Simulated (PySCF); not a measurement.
# Excited-state calculation, with input and output: C12H24Se6

C12H24Se6, computed with TDDFT CAM-B3LYP/def2-SVP, vertical, gas phase, core orbitals frozen in the response, virtual orbitals cut by energy (PySCF 2.14.0).

The geometry comes from this level: GFN2-xTB.

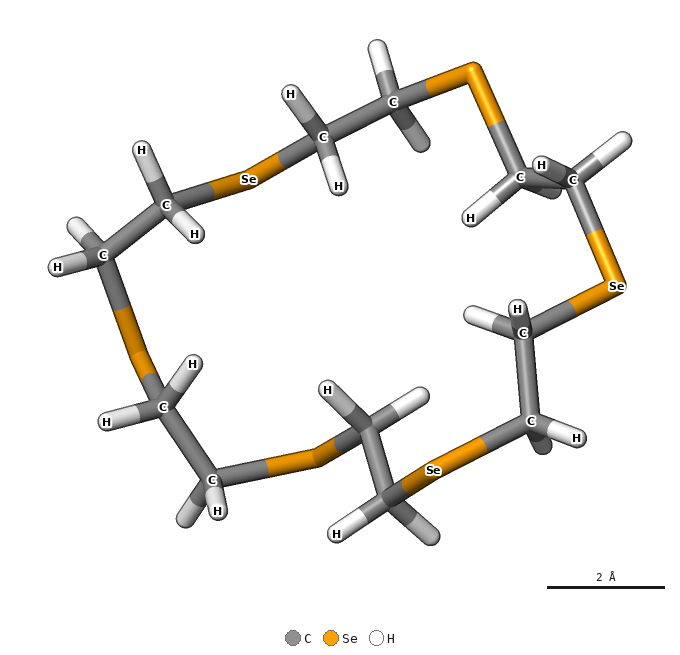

**Figure 1.** The structure (stick view, seen at a tilt). Bond lengths as drawn: C–C 1.51 Å, C–H 1.09 Å and C–Se 1.97 to 1.99 Å.

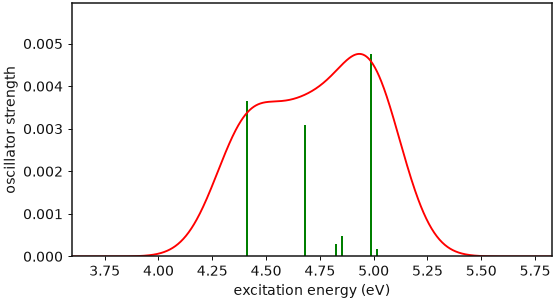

**Figure 2.** Computed excitations as sticks (degenerate states added up, dark ones marked on the axis), with a Gaussian envelope of 0.35 eV full width at half maximum, scaled to the tallest. Of the 6 states the lowest lies at 4.41 eV (f = 0.004); the strongest line is at 4.99 eV, or 249 nm (f = 0.005).

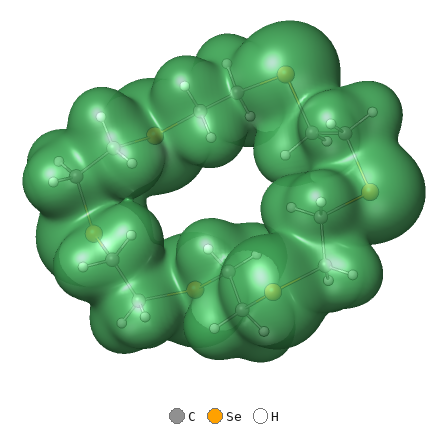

**Figure 3.** Isosurface of the total electron density at 0.05 e/Å³ (green), seen at a tilt. At this value the surface is in one piece. On the grid the lowest density along these lines, outside the cores, is 1.7 e/Å³ (C–C, 1.51 Å), 0.97 e/Å³ (C–Se, 1.97 Å) and 1.9 e/Å³ (C–H, 1.09 Å).

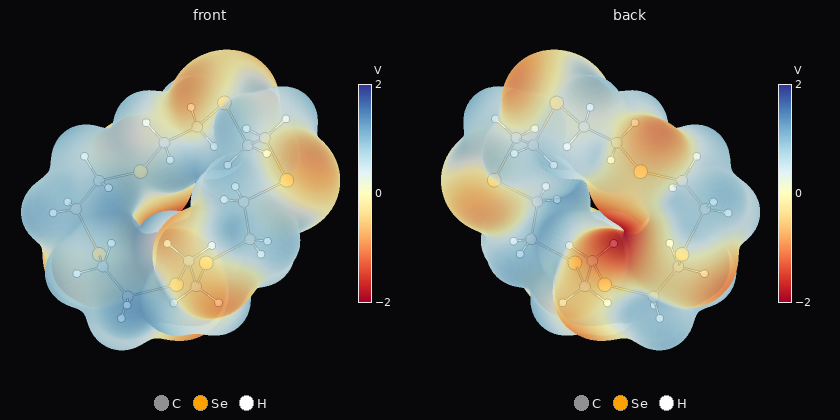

**Figure 4.** The electrostatic potential painted on the density surface at 0.002 e/bohr³, seen at a tilt and from behind; the colour scale runs from red (negative) to blue (positive). Its dipole moment is 2.65 D.

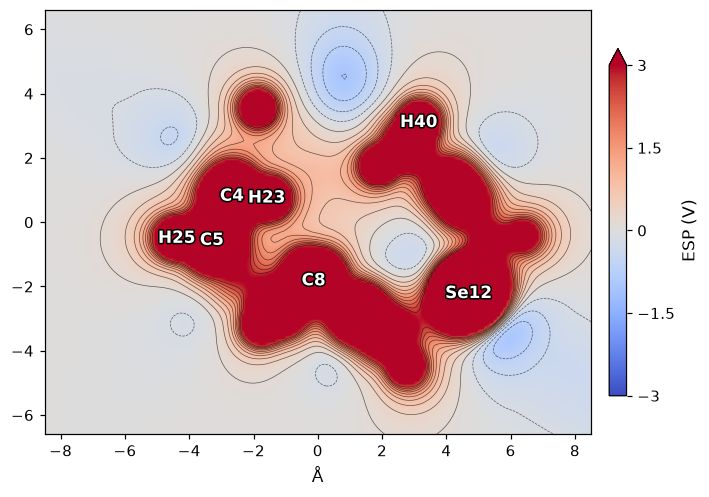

**Figure 5.** Electrostatic potential on the plane of atoms C5, C4 and H23. The section cuts through C, Se and H sites.

The input that produced these results follows, with the program's output.

Input
```
{"job": {"kind": "uv", "basis": "def2-SVP", "grid": 1, "kgrid": 0, "vcut": 1.5, "nstates": 6, "ntriplets": 2, "tda": false, "delta": ["ip_vertical"], "pop": true, "xc": "CAM-B3LYP"}, "charge": 0, "multiplicity": 1}
C     -1.922051     2.876563    -0.788536
C     -1.419571     4.167338    -0.194800
Se     0.402108     4.590403    -0.834677
C      1.373613     3.355462     0.380699
C      2.806035     3.195324    -0.063755
Se     3.740584     1.812128     0.998985
C      3.568148     0.299456    -0.269049
C      2.134872    -0.119548    -0.472611
Se     1.981501    -1.690720    -1.673918
C      2.471942    -3.099342    -0.385609
C      1.322622    -3.522960     0.501047
Se    -0.095527    -4.433380    -0.538074
C     -1.519442    -4.359350     0.822029
C     -2.069835    -2.974119     1.073676
Se    -2.857539    -2.171649    -0.550938
C     -3.015204    -0.351809     0.218756
C     -3.753027     0.559892    -0.728657
Se    -3.726697     2.431394    -0.090198
H     -2.000839     2.944784    -1.875436
H     -1.277106     2.035361    -0.527285
H     -1.371639     4.127153     0.895648
H     -2.045057     5.010020    -0.494370
H      0.838814     2.404829     0.353608
H      1.316602     3.769321     1.389538
H      3.362222     4.124638     0.068318
H      2.877561     2.884952    -1.108058
H      4.164863    -0.498686     0.176771
H      4.033059     0.608501    -1.206867
H      1.652629    -0.376995     0.473053
H      1.561623     0.663466    -0.971991
H      2.826506    -3.935007    -0.992468
H      3.302602    -2.716297     0.212407
H      1.671807    -4.223477     1.264973
H      0.865600    -2.661083     0.991745
H     -1.113180    -4.783380     1.744497
H     -2.298564    -5.022819     0.439333
H     -1.293806    -2.285600     1.416752
H     -2.858167    -3.017362     1.831085
H     -1.995328    -0.001980     0.400166
H     -3.538745    -0.439520     1.172949
H     -4.803839     0.278264    -0.811165
H     -3.304319     0.561749    -1.724932
```

The first line tells a small driver script what to run in PySCF; the rest is the geometry in Å.

Command:
```bash
OMP_NUM_THREADS=4 python <driver script> task.json out
```

What the program printed
```
start: PBE on a coarse grid of 152753 points
cycle   1  E = -14875.9719582574  dE = -4.188e+00  |g| = 7.691e-01  |ddm| = 7.121e+00
cycle   2  E = -14875.7731795229  dE =  1.988e-01  |g| = 1.147e+00  |ddm| = 2.065e+00
cycle   3  E = -14876.0936922457  dE = -3.205e-01  |g| = 2.473e-01  |ddm| = 1.401e+00
cycle   4  E = -14876.1125069358  dE = -1.881e-02  |g| = 5.950e-02  |ddm| = 5.135e-01
cycle   5  E = -14876.1135204059  dE = -1.013e-03  |g| = 1.938e-02  |ddm| = 1.249e-01
cycle   6  E = -14876.1136086145  dE = -8.821e-05  |g| = 7.835e-03  |ddm| = 3.345e-02
final grid: 152753 points
cycle   7  E = -14879.3493553318  dE = -1.689e-02  |g| = 6.286e-02  |ddm| = 5.062e-01
cycle   8  E = -14879.3499771558  dE = -6.218e-04  |g| = 5.023e-02  |ddm| = 1.354e-01
cycle   9  E = -14879.3502922607  dE = -3.151e-04  |g| = 7.791e-03  |ddm| = 4.775e-02
cycle  10  E = -14879.3503118268  dE = -1.957e-05  |g| = 4.439e-03  |ddm| = 1.925e-02
cycle  11  E = -14879.3503113921  dE =  4.348e-07  |g| = 4.538e-04  |ddm| = 6.488e-03
cycle  12  E = -14879.3503135126  dE = -2.121e-06  |g| = 2.272e-04  |ddm| = 1.205e-03
cycle  13  E = -14879.3503120096  dE =  1.503e-06  |g| = 6.176e-05  |ddm| = 5.520e-04
converged SCF energy = -14879.3503120096
Vertical ionisation energy (delta-SCF) = 7.4248 eV   <S^2> = 0.756

Static polarisability (au): isotropic 271.687, principal 202.526 286.322 326.212

Singlet excitations
state   eV       nm        f      main configurations
  1   4.4092    281.2   0.00366   H->L 0.56, H->L+1 0.08
  2   4.6816    264.8   0.00310   H-1->L 0.26, H->L+3 0.17, H-5->L 0.09
  3   4.8271    256.9   0.00030   H-2->L+2 0.46, H-2->L+1 0.22, H-2->L+4 0.11
  4   4.8550    255.4   0.00047   H-3->L+1 0.40, H-3->L+5 0.13, H-3->L+3 0.11
  5   4.9856    248.7   0.00476   H-5->L 0.14, H-1->L 0.10, H-1->L+3 0.10
  6   5.0148    247.2   0.00018   H-4->L+1 0.12, H-4->L 0.11, H-5->L 0.08

Triplet excitations (Tamm-Dancoff, eV): 3.9253 4.1500
```

Summary

```tsv
quantity	value
outcome	converged
total energy	−14879.350312 hartree
HOMO	−6.86 eV
LUMO	1.04 eV
dipole moment	2.65 D
mean polarisability	271.69 a.u.
vertical ionisation energy	7.42 eV
lowest singlet excitation	4.41 eV
hardware	4 CPU threads, shared host
wall time	3.6 min (CPU time 13 min)
peak memory	2.7 GiB
```

Notes

Spin–orbit coupling is left out, which matters for the heavy atoms.

Hardware: 4 threads of Arm Neoverse V1. The machine was shared with other jobs.
